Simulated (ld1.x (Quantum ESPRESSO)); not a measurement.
# A PAW potential for Cl, from input to tests

Do these settings give a usable potential? It is generated, then checked for transferability, scattering, ghosts and hardness.

Program: ld1.x (Quantum ESPRESSO) 7.5. Reference atom: PBE, non-relativistic, spherical and spin-unpolarised. All values are calculated.

## (1) Starting point

The settings as typed:

```json
{"element": "chlorine (Cl, Z = 17)", "type": "PAW", "frozen core": "[Ne]", "valence charge": "7", "reference configuration": "3s2 3p5", "partial waves": "3s (bound): rcut 0.95, rcutus 1.30 bohr; 3s channel at 1.65 Ry: rcut 0.95, rcutus 1.30 bohr; 3p (bound): rcut 0.85, rcutus 1.00 bohr; 3p channel at 0.2 Ry: rcut 0.85, rcutus 1.00 bohr; 3d channel at -0.15 Ry: rcut 0.90, rcutus 1.20 bohr; 3d channel at 0.45 Ry: rcut 0.90, rcutus 1.20 bohr", "local potential": "all-electron potential smoothed inside 1.00 bohr (lloc = -1)", "core correction": "Bessel-smoothed model core inside 0.55 bohr", "augmentation charge": "BESSEL, radius 0.95 bohr"}
```

## (2) The generation run

Input file Cl.in:

```
 &input
   title='Cl', zed=17., rel=0, dft='PBE', iswitch=3,
   config='[Ne] 3s2 3p5 3d-2',
   nld=3, rlderiv=1.40, eminld=-4.0, emaxld=5.0, deld=0.02
 /
 &inputp
   pseudotype=3, lpaw=.true., tm=.true., lloc=-1, rcloc=1.00,
   nlcc=.true., new_core_ps=.true., rcore=0.55,
   which_augfun='BESSEL', rmatch_augfun=0.95,
   file_pseudopw='Cl.UPF', file_wfcaegen='ae.wfc', file_wfcncgen='nc.wfc', file_beta='beta', file_chi='chi', file_wfcusgen='us.wfc'
 /
6
3S  1  0   2.00   0.00  0.95  1.30  0.0
3S  1  0   0.00   1.65  0.95  1.30  0.0
3P  2  1   5.00   0.00  0.85  1.00  0.0
3P  2  1   0.00   0.20  0.85  1.00  0.0
3D  3  2  -2.00  -0.15  0.90  1.20  0.0
3D  3  2  -2.00   0.45  0.90  1.20  0.0
 &test
   configts(1)='3s2 3p5'
 /
```

On the command line:

```
$ ld1.x < Cl.in > Cl.out
```

Output in Cl.out (without the banner and most projector matrices):

```text
     Program LD1 v.7.5
     --------------------------- All-electron run ----------------------------

     Cl

     atomic number is 17.00
     dft =PBE   lsd =0 sic =0 latt =0  beta=0.20 tr2=1.0E-14
     Exchange-correlation= PBE
                           (   1   4   3   4   0   0   0)
     mesh =1157 r(mesh) = 101.16842 a.u. xmin = -7.00 dx = 0.01250
     1 Ry =  13.60569312 eV

     n l     nl                  e(Ry)          e(Ha)          e(eV)
     1 0     1S 1( 2.00)      -201.4222      -100.7111     -2740.4882
     2 0     2S 1( 2.00)       -18.4465        -9.2232      -250.9770
     2 1     2P 1( 6.00)       -14.0802        -7.0401      -191.5712
     3 0     3S 1( 2.00)        -1.5088        -0.7544       -20.5289
     3 1     3P 1( 5.00)        -0.6328        -0.3164        -8.6096

     final scf error:  2.8E-15 reached in  29 iterations

     Etot =    -919.926989 Ry,    -459.963495 Ha,  -12516.244314 eV

     Ekin =     918.796632 Ry,     459.398316 Ha,   12500.865014 eV
     Encl =   -2188.691798 Ry,   -1094.345899 Ha,  -29778.668944 eV
     Eh   =     405.901845 Ry,     202.950922 Ha,    5522.575937 eV
     Exc  =     -55.933668 Ry,     -27.966834 Ha,    -761.016320 eV

     normalization and overlap integrals

     s(1S/1S) =  1.000000  <r> =   0.0914  <r2> =    0.0112  r(max) =   0.0596
     s(2S/2S) =  1.000000  <r> =   0.4463  <r2> =    0.2367  r(max) =   0.3649
     s(2P/2P) =  1.000000  <r> =   0.4076  <r2> =    0.2070  r(max) =   0.3025
     s(3S/3S) =  1.000000  <r> =   1.5418  <r2> =    2.7674  r(max) =   1.2895
     s(3P/3P) =  1.000000  <r> =   1.8440  <r2> =    4.1038  r(max) =   1.4252

     ------------------------ End of All-electron run ------------------------

     --------------------- Generating PAW atomic setup --------------------

      Generating local potential from pseudized AE potential:
      Matching radius rcloc =   1.0000

      Local pseudo, rcloc= 0.992 Estimated cut-off energy=    24.25 Ry

      Computing core charge for nlcc:

       r > 0.55 : true rho core
      Core charge pseudized with two Bessel functions
      Integrated core pseudo-charge :   8.10
      Wfc-us  3S rcutus= 1.306  Estimated cut-off energy=    26.18 Ry
      Wfc-us  3S rcutus= 1.306  Estimated cut-off energy=    32.04 Ry
      Wfc-us  3P rcutus= 0.992  Estimated cut-off energy=    70.65 Ry
      Wfc-us  3P rcutus= 0.992  Estimated cut-off energy=    71.62 Ry
      Wfc-us  3D rcutus= 1.211  Estimated cut-off energy=    72.26 Ry
      Wfc-us  3D rcutus= 1.211  Estimated cut-off energy=    73.10 Ry

     Required augmentation: BESSEL   radius:    0.950000
     Suggested rho cutoff for augmentation: 108.79 Ry

     Estimated PAW energy =  -78.948639 Ryd

     The PAW screened D coefficients
     2.29704     2.22673     0.00000     0.00000     0.00000     0.00000
     2.22673     2.17109     0.00000     0.00000     0.00000     0.00000
     0.00000     0.00000     0.35723     0.57464     0.00000     0.00000
     0.00000     0.00000     0.57464     0.91999     0.00000     0.00000
     0.00000     0.00000     0.00000     0.00000    -0.19656    -0.20295
     0.00000     0.00000     0.00000     0.00000    -0.20295    -0.20880

     The PAW descreened D coefficients (US)
     1.25164     1.12764     0.00000     0.00000     0.00000     0.00000
     1.12764     1.02484     0.00000     0.00000     0.00000     0.00000
     0.00000     0.00000     0.75630     1.15383     0.00000     0.00000
     0.00000     0.00000     1.15383     1.75868     0.00000     0.00000
     0.00000     0.00000     0.00000     0.00000    -0.08770    -0.07985
     0.00000     0.00000     0.00000     0.00000    -0.07985    -0.07057

     ------------------- End of pseudopotential generation -------------------

     [... the all-electron block is printed once more ...]


     Computing logarithmic derivative in   1.39872
     Computing logarithmic derivative in   1.39872
     Computing the partial wave expansion
     R is outside the sphere for l=    0 j= 0.00
     R is outside the sphere for l=    0 j= 0.00
     R is outside the sphere for l=    1 j= 0.00
     R is outside the sphere for l=    1 j= 0.00
     R is outside the sphere for l=    2 j= 0.00
     R is outside the sphere for l=    2 j= 0.00

     ---------------------- Testing the pseudopotential ----------------------

     Cl

     atomic number is 17.00   valence charge is  7.00
     dft = SLA  PW   PBX  PBC   lsd =0 sic =0 latt =0  beta=0.20 tr2=1.0E-14
     mesh =1157 r(mesh) = 101.16842 xmin = -7.00 dx = 0.01250

     n l     nl             e AE (Ry)        e PS (Ry)    De AE-PS (Ry)
     1 0     3S   1( 2.00)       -1.50885       -1.50885        0.00000
     2 1     3P   1( 5.00)       -0.63279       -0.63279        0.00000

     eps = 1.4E-24  iter =  1

     Etot =    -919.926989 Ry,    -459.963495 Ha,  -12516.244314 eV
     Etotps =   -78.948639 Ry,     -39.474320 Ha,   -1074.150959 eV

     Ekin =      37.887598 Ry,      18.943799 Ha,     515.487038 eV
     Encl =     -86.282614 Ry,     -43.141307 Ha,   -1173.934764 eV
     Ehrt =      25.380044 Ry,      12.690022 Ha,     345.313086 eV
     Ecxc =     -55.933668 Ry,     -27.966834 Ha,    -761.016320 eV
     (Ecc =     -26.625004 Ry,     -13.312502 Ha,    -362.251631 eV)

     ---------------------- End of pseudopotential test ----------------------
```

It took 0.78 s on 1 thread, shared host. This counts the later configuration tests of the new file too.

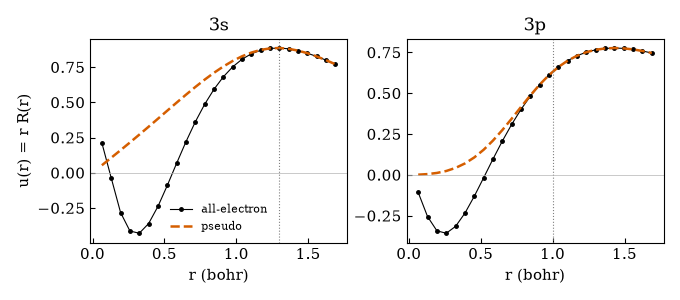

Bound waves of the atom and their pseudo partners (3s, 3p), with the matching radii dotted. The curves join 26 sampled radii.

## (3) Transferability test

Input file Cl.test.in:

```
 &input
   title='Cl', zed=17., rel=0, dft='PBE', iswitch=2,
   config='[Ne] 3s2 3p5 3d-2'
 /
 &test
   file_pseudo='Cl.UPF', nconf=8,
   configts(1)='3s2 3p5',
   configts(2)='3s2 3p4',
   configts(3)='3s2 3p3',
   configts(4)='3s2 3p2',
   configts(5)='3s1 3p5',
   configts(6)='3s2 3p5.3',
   configts(7)='3s2 3p1',
   configts(8)='3s2 3p4.5'
 /
```

On the command line:

```
$ ld1.x < Cl.test.in > Cl.test.out
```

Cl.test.out, the pseudopotential blocks:

```text
     ---------------------- Testing the pseudopotential ----------------------

     Cl

     atomic number is 17.00   valence charge is  7.00
     dft =SLA  PW   PBX  PBC   lsd =0 sic =0 latt =0  beta=0.20 tr2=1.0E-14
     mesh =1157 r(mesh) = 101.16842 xmin = -7.00 dx = 0.01250

     n l     nl             e AE (Ry)        e PS (Ry)    De AE-PS (Ry)
     1 0     3S   1( 2.00)       -1.50885       -1.50885        0.00000
     2 1     3P   1( 5.00)       -0.63279       -0.63279        0.00000

     eps = 3.6E-18  iter =  1

     Etot =    -919.926989 Ry,    -459.963495 Ha,  -12516.244314 eV
     Etotps =   -78.948639 Ry,     -39.474320 Ha,   -1074.150959 eV

     Ekin =      37.887598 Ry,      18.943799 Ha,     515.487038 eV
     Encl =     -86.282614 Ry,     -43.141307 Ha,   -1173.934764 eV
     Ehrt =      25.380044 Ry,      12.690022 Ha,     345.313086 eV
     Ecxc =     -55.933668 Ry,     -27.966834 Ha,    -761.016320 eV
     (Ecc =     -26.625004 Ry,     -13.312502 Ha,    -362.251631 eV)

     ---------------------- End of pseudopotential test ----------------------
```

7 tests gave no usable energy difference (3s2 3p4; 3s2 3p3; 3s2 3p2; 3s1 3p5; others); the test run stopped with "negative rho".

## (4) Logarithmic derivatives

Taken from the files of the generation run. The phase is arctan(r·u′/u) with u = r·R, unwrapped, with energies in Ry. A pole is an energy at which the radial function vanishes at the test radius. The pseudo phase is shifted by a multiple of π to meet the all-electron one at the reference energy. Levels narrower than the energy grid can be missing from the poles. The last column is the largest difference on the grid between −1 and +1 Ry.

```tsv
channel	radius (bohr)	reference (Ry)	poles AE	poles PS	window around the reference with phases within 0.05 rad (Ry)	largest difference near zero (rad)
s	1.40	-1.51	none	none	the whole range	0.000
p	1.40	-0.63	none	none	the whole range	0.000
d	1.40	-0.15	none	none	the whole range	0.000
```

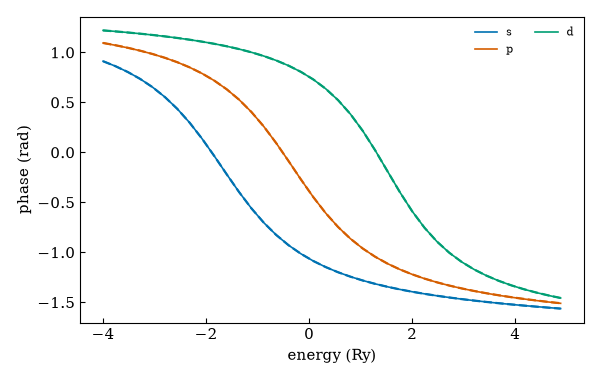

Phases by channel: all-electron solid, pseudo dashed.

## (5) Plane-wave convergence, by spherical Bessel functions

This step uses the generator's waves and projectors in a separate script. Basis: spherical Bessel functions vanishing at 20 bohr, q² up to the cutoff; potential fixed at the reference.

All-electron valence levels (Ry): 3s -1.5089, 3p -0.6328. The lowest levels of each channel (Ry) by cutoff; the last column sums, over occupied levels, occupation times the distance from the level at 400 Ry. A positive value at high cutoff is not a bound level.

| cutoff (Ry) | s #1 | p #1 | p #2 | d #1 | f #1 | Σ f·Δε (mRy) |
| --- | --- | --- | --- | --- | --- | --- |
| 8 | -1.4752 | -0.5935 | 0.0350 | 0.0748 | 0.1192 | 263.9 |
| 18 | -1.5046 | -0.6561 | 0.0336 | 0.0747 | 0.1192 | 125.0 |
| 30 | -1.5084 | -0.6573 | 0.0335 | 0.0746 | 0.1192 | 123.5 |
| 50 | -1.5088 | -4.1526 | -0.6283 | 0.0746 | 0.1192 | 22.8 |
| 55 | -1.5088 | -5.4717 | -0.6313 | 0.0745 | 0.1192 | 7.5 |
| 70 | -1.5088 | -7.6213 | -0.6326 | 0.0745 | 0.1192 | 1.1 |
| 90 | -1.5089 | -8.3496 | -0.6327 | 0.0745 | 0.1192 | 0.8 |
| 110 | -1.5089 | -8.4561 | -0.6328 | 0.0745 | 0.1192 | 0.2 |
| 400 | -1.5089 | -8.4702 | -0.6328 | 0.0745 | 0.1192 | 0.0 |

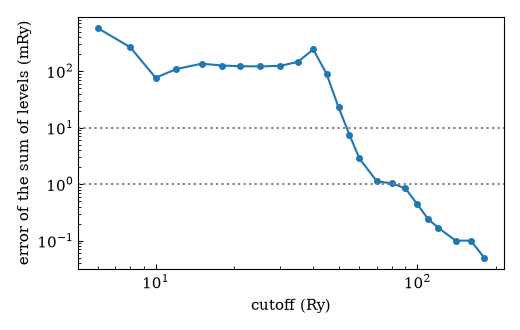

Occupation-weighted error of the valence levels against the cutoff; the dotted lines mark 10 and 1 mRy.

The sum stays within 10 mRy from 55 Ry and within 1 mRy from 90 Ry. The sum leaves out empty levels, which can need more. Ghost test: ghost state, bound below the all-electron valence or empty levels of the same l: p at -115.2 eV.

## (6) What came out

| quantity | value |
| --- | --- |
| cutoffs for 10 and 1 mRy, occupied levels | 55 Ry and 90 Ry |
| bound ghosts | p at -115.24 eV |
| configuration tests | no usable energy difference |
| largest phase difference near zero energy, channels read | 0.000 rad |
| lowest eigenvalue of the overlap (Bessel basis) | 0.435 (s) |

In words: It has a bound ghost (p), a state that the atom doesn't have, and that rules the file out. The test run broke off, so later configurations gave nothing; no test gave an energy difference. By its cutoff, 55 Ry for the looser tolerance, it is of middling hardness. The slowest occupied level is 3p: taken alone it needs 60 Ry to come within 1 mRy, against 25 Ry for 3s. Near zero energy the phases of the channels with partial waves agree within 0.001 rad. All of this concerns the isolated atom, not yet a solid.
